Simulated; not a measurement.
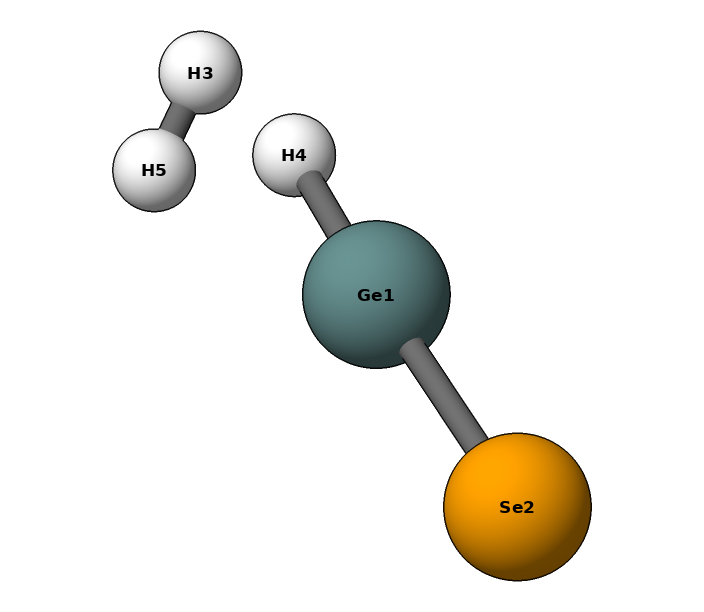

The questions are on Mulliken charges. The species has charge +1 and is a spin singlet. The computed structure is the end point of a PBE-D4/def2-SVP optimisation. No frequency run is at hand to confirm it as a minimum. Properties computed with RKS PBE-D4/def2-SVP.

Which atom carries the highest charge (most positive or least negative)?

Ge1 (0.40 e).

And the lowest?

H5 (0.07 e).

List the Mulliken charges.

| atom | value (e) |
| --- | --- |
| Ge1 | 0.40 |
| Se2 | 0.29 |
| H3 | 0.08 |
| H4 | 0.16 |
| H5 | 0.07 |

Mulliken values depend strongly on the basis set and can even reverse the polarity of a bond.

Timing: the run behind this (5 atoms in its input) needed 14 s (wall time) on 2 threads of Arm Neoverse V1. The host was shared, so the time is rough. The program was a development build.
